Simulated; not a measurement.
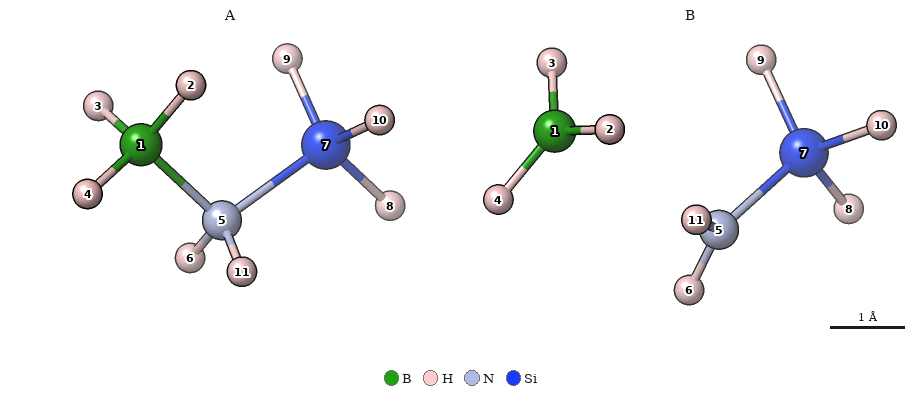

Two geometries of BSiNH8, drawn at one scale. One is the start of a relaxation, the other its converged end. Style: ball-and-stick. Shown at a tilt.

Computed with an electronic-structure code, RKS PBE0-D4/def2-SVP. Settings: no spin polarisation; force threshold 0.03 eV/Å; at most 50 steps.

Which geometry has the lower energy?

Structure A is the relaxed one. The run prepares an end point of a later path (reaction) calculation, from a guessed geometry. The atom that moves furthest after the best rigid fit is H2 (0.96 Å). Largest moves by element: H 0.96 Å, B 0.68 Å, N 0.52 Å, Si 0.35 Å. Near-neighbour distances that change, for instance: B1–N5 2.733 → 1.650 Å, B1–Si7 3.756 → 2.771 Å, N5–Si7 1.736 → 1.812 Å, B1–H2 1.200 → 1.232 Å. New bonds form: B1–N5 (2.73 → 1.65 Å). Among the angles between lasting bonds that change: Si7–N5–H11 122.4° → 111.2°, H6–N5–Si7 124.5° → 114.1°, H2–B1–H3 120.2° → 111.9°. After 13 geometry steps the energy has fallen by 1.286 eV. The largest force component goes from 1.1 to 0.0061 eV/Å. The forces were under the threshold at step 10, but the run went on from there.

The PBE0-D4/def2-SVP relaxation behind this (11 atoms in its input) needed 26 s of wall time on 2 threads of Arm Neoverse V1, with a peak memory of 0.16 GiB. Command: `dft run input.yaml --threads 2 --pin off --max-ram 3072MiB --backend cpu --events-out ev --progress --plain --runs-dir out`. The host was shared, and the program was a development build.
